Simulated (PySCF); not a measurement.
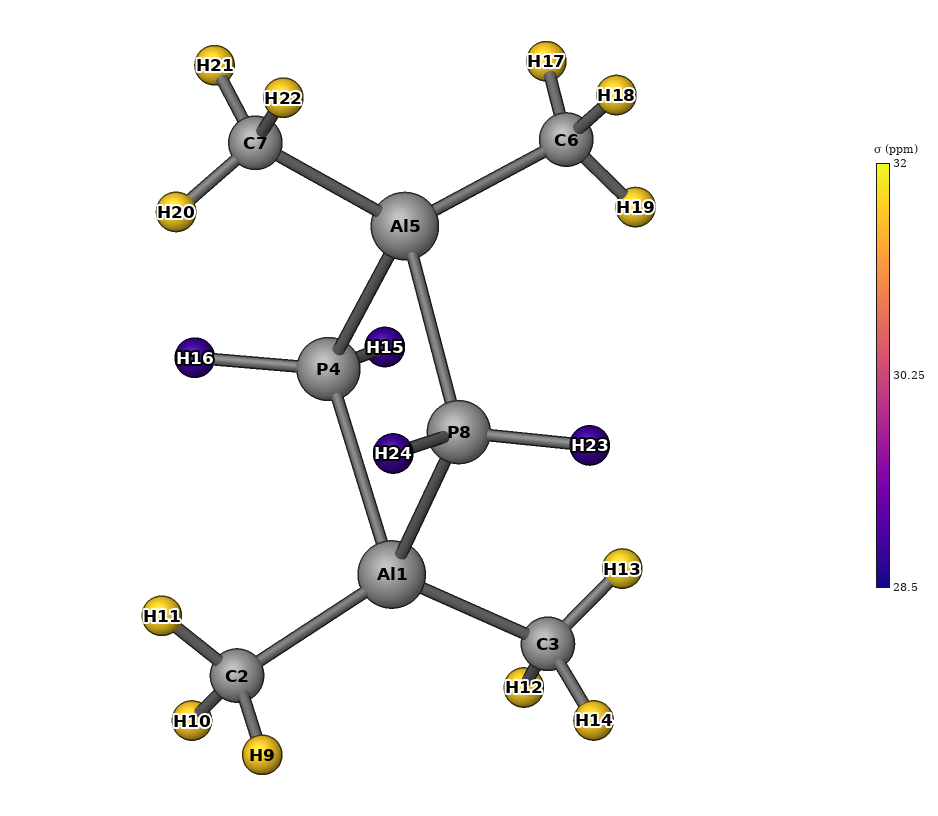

Atoms are coloured by their isotropic NMR shieldings (H only, the others grey). The computed structure is the end point of a PBE0-D3(BJ)/def2-SVP optimisation. No frequency run is at hand to confirm it as a minimum. Method: GIAO PBE0/pcSseg-1 (pcSseg-2 on Al) NMR shielding, non-relativistic, gas phase (PySCF 2.14.0).

Give the isotropic NMR shieldings of the H atoms atom by atom.

```csv
atom,σ (ppm)
H9,31.63
H10,31.64
H11,31.67
H12,31.64
H13,31.69
H14,31.64
H15,28.82
H16,28.83
H17,31.63
H18,31.63
H19,31.68
H20,31.68
H21,31.64
H22,31.63
H23,28.82
H24,28.83
```

Run time: the PBE0/pcSseg-1 Al:pcSseg-2 NMR shielding run behind this (24 atoms in its input) needed 30 s of wall time on 2 threads of AMD EPYC 9R45, with a peak memory of 2.2 GiB. The host was shared, so the time is rough.
